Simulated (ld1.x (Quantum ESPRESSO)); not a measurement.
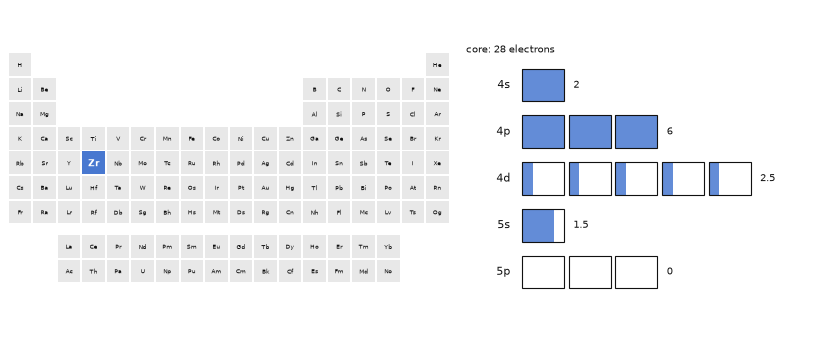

Left, the place of zirconium in the periodic table; right, the valence shells of the reference configuration: a box for each of the 2l + 1 orbitals, shaded by the share of the shell that is filled, with the electron count at the right.

# Zr: pseudopotential generation (part 1 of 2)

- system: zirconium (Zr, Z = 40), core [Ar] 3d10, reference valence 4s2 4p6 4d2.5 5s1.5 5p0, valence charge 12.
- method: TM potential, PBEsol, non-relativistic, made with ld1.x (Quantum ESPRESSO) 7.5

## The input
```
 &input
   title='Zr', zed=40., rel=0, dft='PBESOL', iswitch=3,
   config='[Kr] 4d2.5 5s1.5 5p0',
   nld=3, rlderiv=3.20, eminld=-6.0, emaxld=5.0, deld=0.02
 /
 &inputp
   pseudotype=2, tm=.true., lloc=2,
   nlcc=.true., rcore=1.30,
   file_pseudopw='Zr.UPF', file_wfcaegen='ae.wfc', file_wfcncgen='nc.wfc', file_beta='beta', file_chi='chi'
 /
3
4S  1  0   2.00   0.00  1.85  1.85  0.0
4P  2  1   6.00   0.00  1.50  1.50  0.0
4D  3  2   2.50   0.00  2.95  2.95  0.0
 &test
   configts(1)='4s2 4p6 4d2.5 5s1.5 5p0'
 /
```

## Input of the test run
```
 &input
   title='Zr', zed=40., rel=0, dft='PBESOL', iswitch=2,
   config='[Kr] 4d2.5 5s1.5 5p0'
 /
 &test
   file_pseudo='Zr.UPF', nconf=8,
   configts(1)='4s2 4p6 4d2.5 5s1.5 5p0',
   configts(2)='4s2 4p6 4d2 5s2 5p0',
   configts(3)='4s2 4p6 4d2 5s1 5p0',
   configts(4)='4s2 4p6 4d2 5s0 5p0',
   configts(5)='4s1 4p6 4d2 5s2 5p0',
   configts(6)='4s2 4p6 4d1 5s2 5p1',
   configts(7)='4s2 4p6 4d2 5s0 5p1',
   configts(8)='4s2 4p6 4d2 5s1 5p1'
 /
```

Hardware: 1 CPU thread, shared host.

Command:
```bash
ld1.x < Zr.in > Zr.out
```

## Log
```
     Program LD1 v.7.5
     --------------------------- All-electron run ----------------------------

     Zr

     atomic number is 40.00
     dft =PBESOL   lsd =0 sic =0 latt =0  beta=0.20 tr2=1.0E-14
     Exchange-correlation= PBESOL
                           (   1   4  10   8   0   0   0)
     mesh =1225 r(mesh) = 100.59681 a.u. xmin = -7.00 dx = 0.01250
     1 Ry =  13.60569312 eV

     n l     nl                  e(Ry)          e(Ha)          e(eV)
     1 0     1S 1( 2.00)     -1279.4884      -639.7442    -17408.3268
     2 0     2S 1( 2.00)      -174.4769       -87.2384     -2373.8787
     2 1     2P 1( 6.00)      -159.9276       -79.9638     -2175.9252
     3 0     3S 1( 2.00)       -28.4041       -14.2020      -386.4572
     3 1     3P 1( 6.00)       -22.9402       -11.4701      -312.1177
     4 0     4S 1( 2.00)        -3.7439        -1.8720       -50.9389
     4 1     4P 1( 6.00)        -2.2821        -1.1410       -31.0493
     3 2     3D 1(10.00)       -12.9729        -6.4865      -176.5053
     4 2     4D 1( 2.50)        -0.2339        -0.1170        -3.1826
     5 0     5S 1( 1.50)        -0.2901        -0.1450        -3.9470
     5 1     5P 1( 0.00)        -0.0954        -0.0477        -1.2976

     final scf error:  9.5E-15 reached in  45 iterations

     Etot =   -7076.974180 Ry,   -3538.487090 Ha,  -96287.138930 eV

     Ekin =    7073.040194 Ry,    3536.520097 Ha,   96233.614330 eV
     Encl =  -16862.052490 Ry,   -8431.026245 Ha, -229419.911601 eV
     Eh   =    2932.109707 Ry,    1466.054853 Ha,   39893.384875 eV
     Exc  =    -220.071591 Ry,    -110.035796 Ha,   -2994.226534 eV

     normalization and overlap integrals

     s(1S/1S) =  1.000000  <r> =   0.0382  <r2> =    0.0019  r(max) =   0.0253
     s(2S/2S) =  1.000000  <r> =   0.1674  <r2> =    0.0330  r(max) =   0.1421
     s(2P/2P) =  1.000000  <r> =   0.1437  <r2> =    0.0252  r(max) =   0.1120
     s(3S/3S) =  1.000000  <r> =   0.4704  <r2> =    0.2535  r(max) =   0.4215
     s(3P/3P) =  1.000000  <r> =   0.4674  <r2> =    0.2544  r(max) =   0.4060
     s(4S/4S) =  1.000000  <r> =   1.2427  <r2> =    1.7528  r(max) =   1.1036
     s(4P/4P) =  1.000000  <r> =   1.3842  <r2> =    2.2023  r(max) =   1.1896
     s(3D/3D) =  1.000000  <r> =   0.4516  <r2> =    0.2464  r(max) =   0.3451
     s(4D/4D) =  1.000000  <r> =   2.3438  <r2> =    6.9540  r(max) =   1.6058
     s(5S/5S) =  1.000000  <r> =   3.8952  <r2> =   17.3507  r(max) =   3.2744
     s(5P/5P) =  1.000000  <r> =   5.3487  <r2> =   33.4011  r(max) =   4.3108

     ------------------------ End of All-electron run ------------------------

     --------------------- Generating NC pseudopotential ---------------------

      Generating local pot.: lloc=2, matching radius rcloc =   2.9500

      Computing core charge for nlcc:

       r > 1.31 : true rho core
       r < 1.31 : rho core = a sin(br)/r    a=   0.60  b=   2.18

      Integrated core pseudo-charge :   1.85

      Wfc   4S  rcut= 1.842  Using Troullier-Martins method

      Wfc   4P  rcut= 1.509  Using Troullier-Martins method

     ------------------- End of pseudopotential generation -------------------

     --------------------------- All-electron run ----------------------------

     Zr

     atomic number is 40.00
     dft =PBESOL   lsd =0 sic =0 latt =0  beta=0.20 tr2=1.0E-14
     Exchange-correlation= PBESOL
                           (   1   4  10   8   0   0   0)
     mesh =1225 r(mesh) = 100.59681 a.u. xmin = -7.00 dx = 0.01250
     1 Ry =  13.60569312 eV

     n l     nl                  e(Ry)          e(Ha)          e(eV)
     1 0     1S 1( 2.00)     -1279.4884      -639.7442    -17408.3268
     2 0     2S 1( 2.00)      -174.4769       -87.2384     -2373.8787
     2 1     2P 1( 6.00)      -159.9276       -79.9638     -2175.9252
     3 0     3S 1( 2.00)       -28.4041       -14.2020      -386.4572
     3 1     3P 1( 6.00)       -22.9402       -11.4701      -312.1177
     4 0     4S 1( 2.00)        -3.7439        -1.8720       -50.9389
     4 1     4P 1( 6.00)        -2.2821        -1.1410       -31.0493
     3 2     3D 1(10.00)       -12.9729        -6.4865      -176.5053
     4 2     4D 1( 2.50)        -0.2339        -0.1170        -3.1826
     5 0     5S 1( 1.50)        -0.2901        -0.1450        -3.9470
     5 1     5P 1( 0.00)        -0.0954        -0.0477        -1.2976

     final scf error:  9.5E-15 reached in  45 iterations

     Etot =   -7076.974180 Ry,   -3538.487090 Ha,  -96287.138930 eV

     Ekin =    7073.040194 Ry,    3536.520097 Ha,   96233.614330 eV
     Encl =  -16862.052490 Ry,   -8431.026245 Ha, -229419.911601 eV
     Eh   =    2932.109707 Ry,    1466.054853 Ha,   39893.384875 eV
     Exc  =    -220.071591 Ry,    -110.035796 Ha,   -2994.226534 eV

     normalization and overlap integrals

     s(1S/1S) =  1.000000  <r> =   0.0382  <r2> =    0.0019  r(max) =   0.0253
     s(2S/2S) =  1.000000  <r> =   0.1674  <r2> =    0.0330  r(max) =   0.1421
     s(2P/2P) =  1.000000  <r> =   0.1437  <r2> =    0.0252  r(max) =   0.1120
     s(3S/3S) =  1.000000  <r> =   0.4704  <r2> =    0.2535  r(max) =   0.4215
     s(3P/3P) =  1.000000  <r> =   0.4674  <r2> =    0.2544  r(max) =   0.4060
     s(4S/4S) =  1.000000  <r> =   1.2427  <r2> =    1.7528  r(max) =   1.1036
     s(4P/4P) =  1.000000  <r> =   1.3842  <r2> =    2.2023  r(max) =   1.1896
     s(3D/3D) =  1.000000  <r> =   0.4516  <r2> =    0.2464  r(max) =   0.3451
     s(4D/4D) =  1.000000  <r> =   2.3438  <r2> =    6.9540  r(max) =   1.6058
     s(5S/5S) =  1.000000  <r> =   3.8952  <r2> =   17.3507  r(max) =   3.2744
     s(5P/5P) =  1.000000  <r> =   5.3487  <r2> =   33.4011  r(max) =   4.3108

     ------------------------ End of All-electron run ------------------------

     Computing logarithmic derivative in   3.21359

       Warning: n=1, l=0 expected 0 nodes, found 1
       Setting wfc to zero for this iteration
       (This warning will only be printed once per wavefunction)

       Warning: n=2, l=1 expected 0 nodes, found 1
       Setting wfc to zero for this iteration
       (This warning will only be printed once per wavefunction)

     Computing logarithmic derivative in   3.21359
     Computing the partial wave expansion
     R is outside the sphere for l=    0 j= 0.00
     R is outside the sphere for l=    1 j= 0.00
       no projector for channel:   2

     ---------------------- Testing the pseudopotential ----------------------

     Zr

     atomic number is 40.00   valence charge is 12.00
     dft =PBESOL   lsd =0 sic =0 latt =0  beta=0.20 tr2=1.0E-14
     mesh =1225 r(mesh) = 100.59681 xmin = -7.00 dx = 0.01250

     n l     nl             e AE (Ry)        e PS (Ry)    De AE-PS (Ry)
     1 0     4S   1( 2.00)       -3.74394       -3.74394        0.00000
     2 1     4P   1( 6.00)       -2.28208       -2.28208        0.00000
     3 2     4D   1( 2.50)       -0.23392       -0.23392       -0.00000
     2 0     5S   1( 1.50)       -0.29010       -0.31162        0.02152  !
     3 1     5P   1( 0.00)       -0.09537       -0.09236       -0.00302

     eps = 4.1E-15  iter =189

     Etot =   -7076.974180 Ry,   -3538.487090 Ha,  -96287.138930 eV
     Etotps =   -94.326369 Ry,     -47.163184 Ha,   -1283.375629 eV

     Ekin =      27.688490 Ry,      13.844245 Ha,     376.721096 eV
     Encl =    -187.673535 Ry,     -93.836768 Ha,   -2553.428525 eV
     Ehrt =      74.571937 Ry,      37.285968 Ha,    1014.602887 eV
     Ecxc =     -12.512054 Ry,      -6.256027 Ha,    -170.235164 eV
     (Ecc =      -0.611834 Ry,      -0.305917 Ha,      -8.324427 eV)
     Epseu=       3.598793 Ry,       1.799397 Ha,      48.964077 eV

     ---------------------- End of pseudopotential test ----------------------
```

## Output of the test run (extracts)
```
     ---------------------- Testing the pseudopotential ----------------------

     Zr

     atomic number is 40.00   valence charge is 12.00
     dft =PBESOL   lsd =0 sic =0 latt =0  beta=0.20 tr2=1.0E-14
     mesh =1225 r(mesh) = 100.59681 xmin = -7.00 dx = 0.01250

     n l     nl             e AE (Ry)        e PS (Ry)    De AE-PS (Ry)
     1 0     4S   1( 2.00)       -3.74394       -3.74394        0.00000
     2 1     4P   1( 6.00)       -2.28208       -2.28208        0.00000
     3 2     4D   1( 2.50)       -0.23392       -0.23392       -0.00000
     2 0     5S   1( 1.50)       -0.29010       -0.31162        0.02152  !
     3 1     5P   1( 0.00)       -0.09537       -0.09236       -0.00302

     eps = 9.6E-15  iter =109

     Etot =   -7076.974180 Ry,   -3538.487090 Ha,  -96287.138931 eV
     Etotps =   -94.326369 Ry,     -47.163184 Ha,   -1283.375629 eV

     Ekin =      27.688490 Ry,      13.844245 Ha,     376.721096 eV
     Encl =    -187.673535 Ry,     -93.836768 Ha,   -2553.428525 eV
     Ehrt =      74.571937 Ry,      37.285968 Ha,    1014.602887 eV
     Ecxc =     -12.512054 Ry,      -6.256027 Ha,    -170.235164 eV
     (Ecc =      -0.611834 Ry,      -0.305917 Ha,      -8.324427 eV)
     Epseu=       3.598793 Ry,       1.799397 Ha,      48.964077 eV

     ---------------------- End of pseudopotential test ----------------------

     ---------------------- Testing the pseudopotential ----------------------

     Zr

     atomic number is 40.00   valence charge is 12.00
     dft =PBESOL   lsd =0 sic =0 latt =0  beta=0.20 tr2=1.0E-14
     mesh =1225 r(mesh) = 100.59681 xmin = -7.00 dx = 0.01250

     n l     nl             e AE (Ry)        e PS (Ry)    De AE-PS (Ry)
     1 0     4S   1( 2.00)       -3.83435       -3.81577       -0.01858  !
     2 1     4P   1( 6.00)       -2.36747       -2.35191       -0.01555  !
     3 2     4D   1( 2.00)       -0.29212       -0.28204       -0.01008  !
     2 0     5S   1( 2.00)       -0.31592       -0.33389        0.01796  !
     3 1     5P   1( 0.00)       -0.10947       -0.10193       -0.00754  !

     eps = 9.6E-15  iter = 37

     Etot =   -7076.994413 Ry,   -3538.497207 Ha,  -96287.414219 eV
     Etotps =   -94.358890 Ry,     -47.179445 Ha,   -1283.818101 eV
     dEtot_ae =      -0.020233 Ry
     dEtot_ps =      -0.032521 Ry,   Delta E=       0.012288 Ry

     Ekin =      27.177758 Ry,      13.588879 Ha,     369.772237 eV
     Encl =    -186.670413 Ry,     -93.335206 Ha,   -2539.780350 eV
     Ehrt =      73.824065 Ry,      36.912032 Ha,    1004.427570 eV
     Ecxc =     -12.417400 Ry,      -6.208700 Ha,    -168.947333 eV
     (Ecc =      -0.611834 Ry,      -0.305917 Ha,      -8.324427 eV)
     Epseu=       3.727100 Ry,       1.863550 Ha,      50.709774 eV

     ---------------------- End of pseudopotential test ----------------------

     ---------------------- Testing the pseudopotential ----------------------

     Zr

     atomic number is 40.00   valence charge is 12.00
     dft =PBESOL   lsd =0 sic =0 latt =0  beta=0.20 tr2=1.0E-14
     mesh =1225 r(mesh) = 100.59681 xmin = -7.00 dx = 0.01250

     n l     nl             e AE (Ry)        e PS (Ry)    De AE-PS (Ry)
     1 0     4S   1( 2.00)       -4.32077       -4.33819        0.01741  !
     2 1     4P   1( 6.00)       -2.85394       -2.87107        0.01713  !
     3 2     4D   1( 2.00)       -0.75869       -0.77524        0.01655  !
     2 0     5S   1( 1.00)       -0.71294       -0.76937        0.05643  !
     3 1     5P   1( 0.00)       -0.45777       -0.47632        0.01855  !

     eps = 6.3E-14  iter =201

     Etot =   -7076.483399 Ry,   -3538.241700 Ha,  -96280.461518 eV
     Etotps =   -93.812450 Ry,     -46.906225 Ha,   -1276.383403 eV
     dEtot_ae =       0.490781 Ry
     dEtot_ps =       0.513919 Ry,   Delta E=      -0.023138 Ry

     Ekin =      27.132395 Ry,      13.566198 Ha,     369.155043 eV
     Encl =    -180.471870 Ry,     -90.235935 Ha,   -2455.444879 eV
     Ehrt =      67.957417 Ry,      33.978708 Ha,     924.607758 eV
     Ecxc =     -12.022261 Ry,      -6.011130 Ha,    -163.571192 eV
     (Ecc =      -0.611834 Ry,      -0.305917 Ha,      -8.324427 eV)
     Epseu=       3.591869 Ry,       1.795935 Ha,      48.869868 eV

     ---------------------- End of pseudopotential test ----------------------

     ---------------------- Testing the pseudopotential ----------------------

     Zr

     atomic number is 40.00   valence charge is 12.00
     dft =PBESOL   lsd =0 sic =0 latt =0  beta=0.20 tr2=1.0E-14
     mesh =1225 r(mesh) = 100.59681 xmin = -7.00 dx = 0.01250

     n l     nl             e AE (Ry)        e PS (Ry)    De AE-PS (Ry)
     1 0     4S   1( 2.00)       -4.88556       -4.95470        0.06914  !
     2 1     4P   1( 6.00)       -3.41686       -3.48059        0.06373  !
     3 2     4D   1( 2.00)       -1.28863       -1.34422        0.05559  !
     2 0     5S   1( 0.00)       -1.13915       -1.25870        0.11955  !
     3 1     5P   1( 0.00)       -0.83790       -0.90692        0.06902  !

     eps = 8.8E-15  iter = 28

     Etot =   -7075.559458 Ry,   -3537.779729 Ha,  -96267.890664 eV
     Etotps =   -92.802271 Ry,     -46.401136 Ha,   -1262.639225 eV
     dEtot_ae =       1.414722 Ry
     dEtot_ps =       1.524098 Ry,   Delta E=      -0.109376 Ry

     Ekin =      26.905986 Ry,      13.452993 Ha,     366.074582 eV
     Encl =    -173.110954 Ry,     -86.555477 Ha,   -2355.294520 eV
     Ehrt =      61.612025 Ry,      30.806013 Ha,     838.274311 eV
     Ecxc =     -11.575838 Ry,      -5.787919 Ha,    -157.497298 eV
     (Ecc =      -0.611834 Ry,      -0.305917 Ha,      -8.324427 eV)
     Epseu=       3.366510 Ry,       1.683255 Ha,      45.803700 eV

     ---------------------- End of pseudopotential test ----------------------

     ---------------------- Testing the pseudopotential ----------------------

     Zr

     atomic number is 40.00   valence charge is 12.00
     dft =PBESOL   lsd =0 sic =0 latt =0  beta=0.20 tr2=1.0E-14
     mesh =1225 r(mesh) = 100.59681 xmin = -7.00 dx = 0.01250

     n l     nl             e AE (Ry)        e PS (Ry)    De AE-PS (Ry)
     1 0     4S   1( 1.00)       -4.74316       -4.71309       -0.03007  !
     2 1     4P   1( 6.00)       -3.24290       -3.20916       -0.03374  !
     3 2     4D   1( 2.00)       -1.02640       -0.99089       -0.03551  !
     2 0     5S   1( 2.00)       -0.82277       -0.87544        0.05268  !
     3 1     5P   1( 0.00)       -0.53274       -0.52786       -0.00488

     eps = 6.7E-15  iter = 36

     Etot =   -7072.719902 Ry,   -3536.359951 Ha,  -96229.256538 eV
     Etotps =   -90.107135 Ry,     -45.053568 Ha,   -1225.970031 eV
     dEtot_ae =       4.254277 Ry
     dEtot_ps =       4.219234 Ry,   Delta E=       0.035044 Ry

     Ekin =      28.545057 Ry,      14.272528 Ha,     388.375282 eV
     Encl =    -174.831656 Ry,     -87.415828 Ha,   -2378.705857 eV
     Ehrt =      64.602657 Ry,      32.301329 Ha,     878.963928 eV
     Ecxc =     -11.511183 Ry,      -5.755592 Ha,    -156.617625 eV
     (Ecc =      -0.611834 Ry,      -0.305917 Ha,      -8.324427 eV)
     Epseu=       3.087990 Ry,       1.543995 Ha,      42.014240 eV

     ---------------------- End of pseudopotential test ----------------------

     ---------------------- Testing the pseudopotential ----------------------

     Zr

     atomic number is 40.00   valence charge is 12.00
     dft =PBESOL   lsd =0 sic =0 latt =0  beta=0.20 tr2=1.0E-14
     mesh =1225 r(mesh) = 100.59681 xmin = -7.00 dx = 0.01250

     n l     nl             e AE (Ry)        e PS (Ry)    De AE-PS (Ry)
     1 0     4S   1( 2.00)       -4.13087       -4.08919       -0.04169  !
     2 1     4P   1( 6.00)       -2.65030       -2.61673       -0.03357  !
     3 2     4D   1( 1.00)       -0.50343       -0.48241       -0.02102  !
     2 0     5S   1( 2.00)       -0.41965       -0.44489        0.02524  !
     3 1     5P   1( 1.00)       -0.17931       -0.16608       -0.01322  !

     eps = 6.5E-15  iter = 83

     Etot =   -7076.743220 Ry,   -3538.371610 Ha,  -96283.996563 eV
     Etotps =   -94.112142 Ry,     -47.056071 Ha,   -1280.460919 eV
     dEtot_ae =       0.230960 Ry
     dEtot_ps =       0.214227 Ry,   Delta E=       0.016733 Ry

     Ekin =      26.114200 Ry,      13.057100 Ha,     355.301793 eV
     Encl =    -183.023064 Ry,     -91.511532 Ha,   -2490.155650 eV
     Ehrt =      71.020736 Ry,      35.510368 Ha,     966.286343 eV
     Ecxc =     -12.101224 Ry,      -6.050612 Ha,    -164.645543 eV
     (Ecc =      -0.611834 Ry,      -0.305917 Ha,      -8.324427 eV)
     Epseu=       3.877211 Ry,       1.938605 Ha,      52.752138 eV

     ---------------------- End of pseudopotential test ----------------------

     ---------------------- Testing the pseudopotential ----------------------

     Zr

     atomic number is 40.00   valence charge is 12.00
     dft =PBESOL   lsd =0 sic =0 latt =0  beta=0.20 tr2=1.0E-14
     mesh =1225 r(mesh) = 100.59681 xmin = -7.00 dx = 0.01250

     n l     nl             e AE (Ry)        e PS (Ry)    De AE-PS (Ry)
     1 0     4S   1( 2.00)       -4.40118       -4.44988        0.04870  !
     2 1     4P   1( 6.00)       -2.93327       -2.97796        0.04469  !
     3 2     4D   1( 2.00)       -0.82526       -0.86041        0.03515  !
     2 0     5S   1( 0.00)       -0.75662       -0.82642        0.06980  !
     3 1     5P   1( 1.00)       -0.50003       -0.52059        0.02056  !

     eps = 7.5E-15  iter = 47

     Etot =   -7076.227450 Ry,   -3538.113725 Ha,  -96276.979151 eV
     Etotps =   -93.513092 Ry,     -46.756546 Ha,   -1272.310436 eV
     dEtot_ae =       0.746730 Ry
     dEtot_ps =       0.813277 Ry,   Delta E=      -0.066547 Ry

     Ekin =      27.328499 Ry,      13.664250 Ha,     371.823176 eV
     Encl =    -179.130686 Ry,     -89.565343 Ha,   -2437.197137 eV
     Ehrt =      66.841842 Ry,      33.420921 Ha,     909.429586 eV
     Ecxc =     -11.926614 Ry,      -5.963307 Ha,    -162.269853 eV
     (Ecc =      -0.611834 Ry,      -0.305917 Ha,      -8.324427 eV)
     Epseu=       3.373866 Ry,       1.686933 Ha,      45.903791 eV

     ---------------------- End of pseudopotential test ----------------------

     ---------------------- Testing the pseudopotential ----------------------

     Zr

     atomic number is 40.00   valence charge is 12.00
     dft =PBESOL   lsd =0 sic =0 latt =0  beta=0.20 tr2=1.0E-14
     mesh =1225 r(mesh) = 100.59681 xmin = -7.00 dx = 0.01250

     n l     nl             e AE (Ry)        e PS (Ry)    De AE-PS (Ry)
     1 0     4S   1( 2.00)       -3.92039       -3.92640        0.00601  !
     2 1     4P   1( 6.00)       -2.45304       -2.45927        0.00623  !
     3 2     4D   1( 2.00)       -0.36586       -0.37105        0.00519  !
     2 0     5S   1( 1.00)       -0.36484       -0.39564        0.03080  !
     3 1     5P   1( 1.00)       -0.15067       -0.14596       -0.00471

     eps = 8.1E-13  iter =201

     Etot =   -7076.784061 Ry,   -3538.392031 Ha,  -96284.552232 eV
     Etotps =   -94.118050 Ry,     -47.059025 Ha,   -1280.541302 eV
     dEtot_ae =       0.190119 Ry
     dEtot_ps =       0.208319 Ry,   Delta E=      -0.018200 Ry

     Ekin =      27.349451 Ry,      13.674726 Ha,     372.108242 eV
     Encl =    -185.363178 Ry,     -92.681589 Ha,   -2521.994515 eV
     Ehrt =      72.640310 Ry,      36.320155 Ha,     988.321763 eV
     Ecxc =     -12.313667 Ry,      -6.156833 Ha,    -167.535974 eV
     (Ecc =      -0.611834 Ry,      -0.305917 Ha,      -8.324427 eV)
     Epseu=       3.569034 Ry,       1.784517 Ha,      48.559182 eV

     ---------------------- End of pseudopotential test ----------------------
```

(Continued in part 2.) Outcome of the run: generated; the pseudo-atom misses its reference levels by up to 0.29 eV (5s, which has no pseudo-wave of its own); ld1.x warns of wrong node counts.

Run time: the calculation behind this took 2.9 s of wall time on one thread (processor not recorded).
